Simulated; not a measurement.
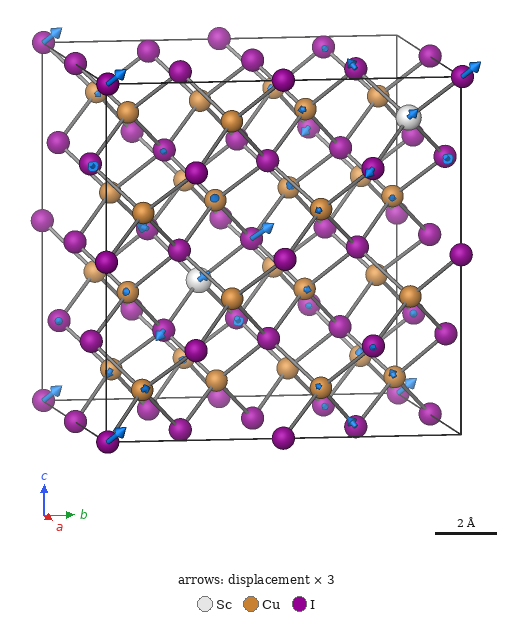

This is a relaxation of a defect cell of composition Sc2Cu30I32. The starting structure is drawn; blue arrows show the displacements, magnified 3 times.

Style: ball-and-stick. Shown: the cell of the calculation (origin shifted), slightly off an axis.

The atoms of the start lie slightly off their symmetric places, so part of the fall in energy undoes that.

All numbers below come from DFT, PBEsol, PAW, plane waves. Set-up: plane-wave cutoff 420 eV; k-point mesh 1 × 1 × 1; mesh shifted by (0.25, 0.25, 0.25); no spin polarisation; atoms relaxed in a fixed cell; force threshold 0.03 eV/Å; at most 80 steps.

> Atoms of which element are displaced furthest, and by how much?

Iodine: up to 0.36 Å, against 0.17 Å for scandium.

> What happened in the run?

After 3 geometry steps the energy has fallen by 1.599 eV per cell of the calculation. Largest force component: 1.4 eV/Å at the start, 0.021 eV/Å at the end. An I atom moves most: 0.36 Å along [1 1 1]. By element the largest moves are I 0.36 Å, Sc 0.17 Å, Cu 0.13 Å. The lattice vectors keep their values. Some distances before and after: I–Sc 2.524 → 2.796 Å, I–Sc 2.572 → 2.796 Å, I–Sc 2.593 → 2.793 Å, I–Sc 2.580 → 2.773 Å. Among the angles between lasting bonds that change: I–Cu–I 111.3° → 101.0°, Sc–I–Cu 111.9° → 102.8°, I–Cu–I 109.7° → 101.0°. The run took 7.3 s on 1 × NVIDIA GB200 with 8 threads of Arm Neoverse-V2, peak memory 2.2 GiB.
